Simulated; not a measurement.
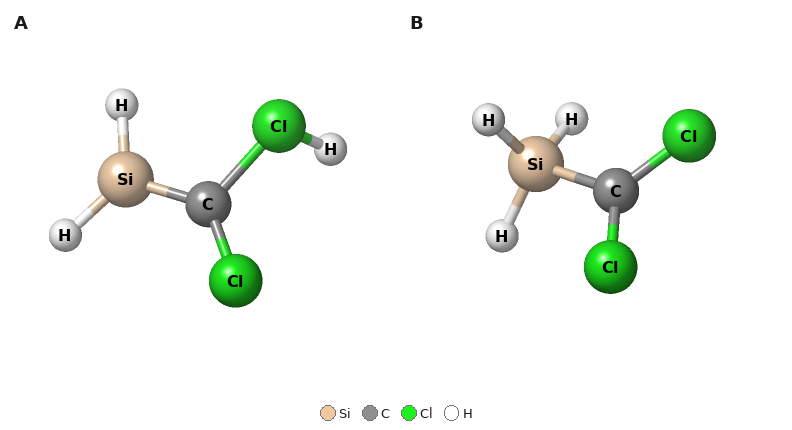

2 stationary structures of one formula. Charge +1, singlet. Geometries: PBE-D4/def2-SVP. Electronic energies: PBE-D4/def2-SVP, without zero-point energy. No frequency run is at hand to confirm each as a minimum. Each is one conformer, not always the lowest.

Which is lowest in energy, and by how much?

Answer. B is lowest (Cs); A lies 153.4 kJ/mol above it (C1).

Cost: of two timed runs behind this (inputs of 7 atoms), the shorter took 12 s of wall time and the longer 22 s, on 2 threads of Arm Neoverse V2. The hosts were shared, and the program was a development build.
